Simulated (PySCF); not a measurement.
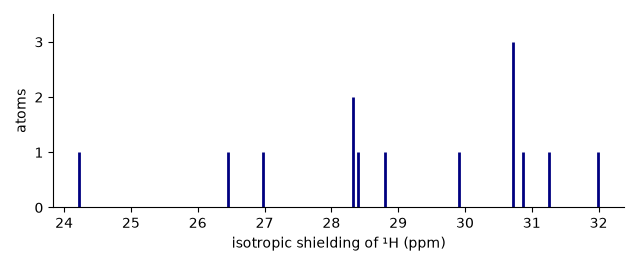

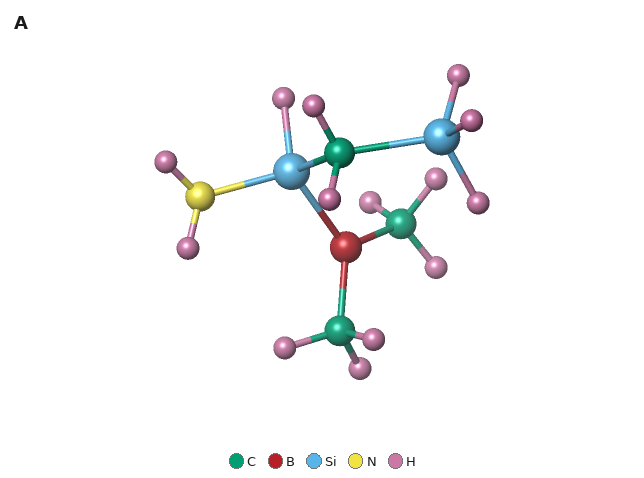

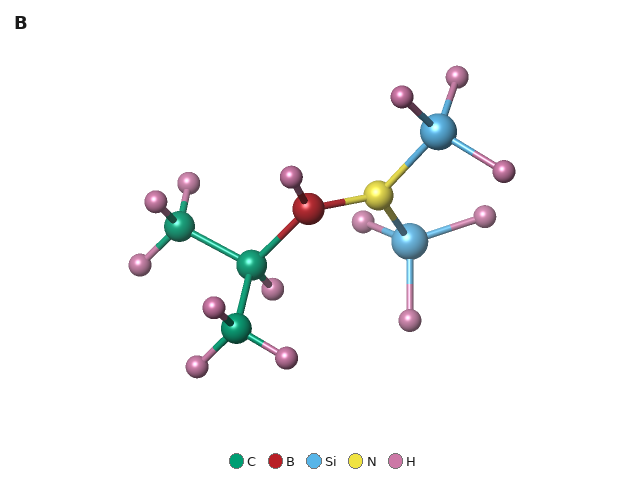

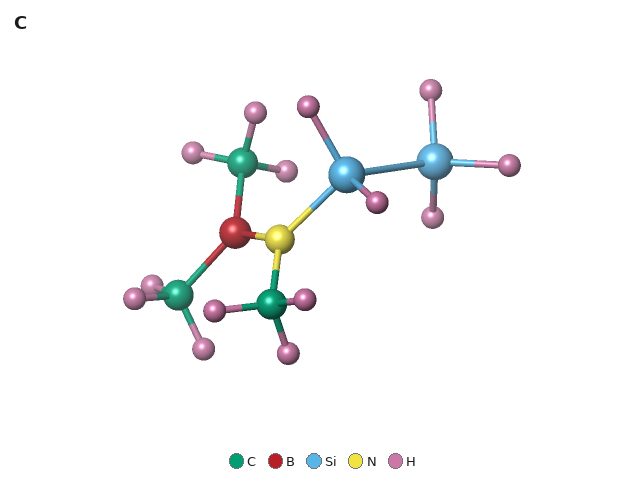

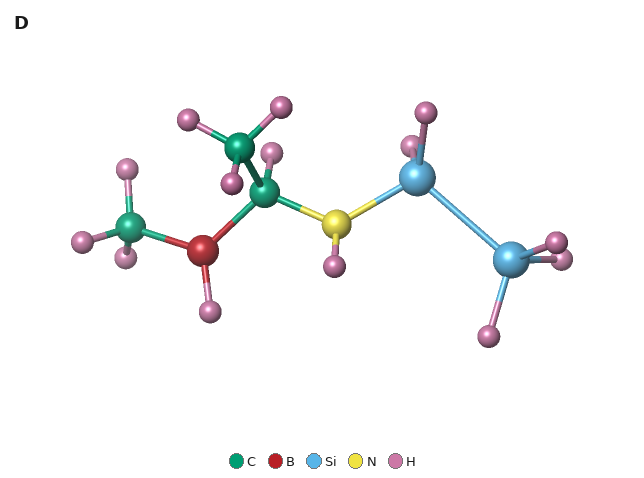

The sticks are computed shieldings of one of the molecules, for one fixed geometry (GFN2-xTB) with near-equal lines merged to their mean. Low shielding means a high chemical shift. Method: GIAO PBE0/pcSseg-1 NMR shielding, non-relativistic, gas phase (PySCF 2.14.0).

Question: Match the spectrum to a structure.

Answer: D, `CB[C@@H](C)N[SiH2][SiH3]`. Its 14 H atoms give lines at 24.22, 26.45, 26.97, 28.32 (2 atoms), 28.39, 28.80, 29.91, 30.71 (3 atoms), 30.87, 31.26, 31.99 ppm.

The geometry is semi-empirical. Around B, Si such bond lengths and angles can be off by a tenth of an ångström or more and by several degrees, and values that hang on the shape move with them.

Cost: 4 timed runs behind this (PBE0/pcSseg-1 NMR shielding; inputs of 21 atoms) took 59 to 75 s of wall time each, on one thread of Arm Neoverse N1. The hosts were shared with other jobs.
